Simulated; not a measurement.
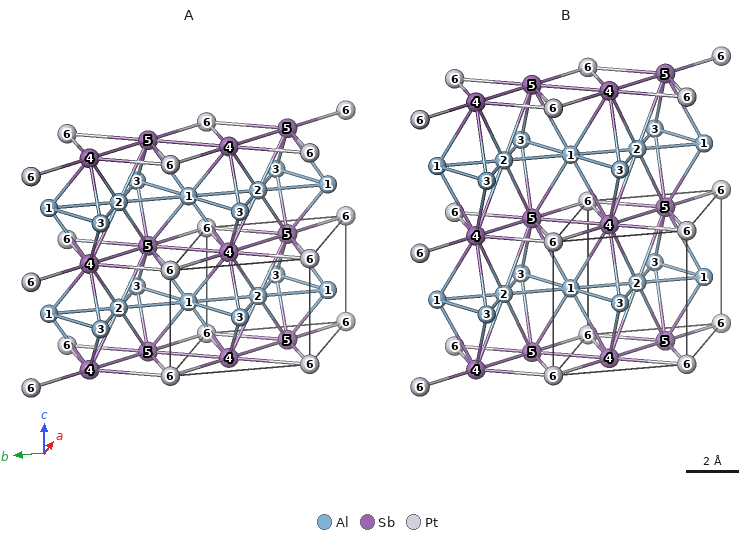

Two geometries of crystalline Al$_{3}$Sb$_{2}$Pt (built on the LaAl3Pd2 type) (coarse preliminary run), drawn at one scale. One is the start of a relaxation, the other its converged end. The picture is a ball-and-stick view of the cell of the calculation, repeated 1 × 2 × 2 with one cell outlined, seen from a free direction.

All numbers below come from DFT PBE, scalar-relativistic, plane waves, PAW. Set-up: plane-wave cutoff 420 eV; k-point mesh 6 × 6 × 4; occupations gaussian; smearing width 0.1 eV; no spin polarisation; cell and atoms relaxed; force threshold 0.04 eV/Å; at most 70 steps.

### Which one is relaxed?

Structure B is the relaxed one. Case: LaAl3Pd2 type (P6/mmm, No. 191). The energy falls by 297 meV per atom in 8 accepted moves (10 points after the start). All forces vanish by symmetry, so only the cell relaxes. Pressure: 13.47 GPa at the start and 0.01 GPa at the end. At 2 points the geometry stayed and the basis and grid were re-selected for the new cell (energy shift of 14.5 meV per atom at most each time). The atoms keep their places relative to the cell (all moves are under 0.005 Å). The drawn cell changes as follows: a = b 5.591 → 5.351 Å (−4.3 %), c 4.290 → 5.423 Å (+26.4 %); the volume changes by +15.8 %. Some distances before and after: Al1–Sb4 2.684 → 3.121 Å, Sb4–Sb5 3.228 → 3.089 Å, Sb4–Pt6 3.228 → 3.089 Å, Al1–Al2 2.795 → 2.676 Å. The space group stays P6/mmm (No. 191).

Run time: the PBE cell relaxation behind this (6 atoms in its input) took 54 s of wall time on one thread of Arm Neoverse V2, with a peak memory of 0.43 GiB. Command: `dft run input.yaml --threads 1 --pin off --max-ram 2560MiB --backend cpu --events-out ev --progress --plain --runs-dir out`. The host was shared, so the time is rough. The program was a development build.
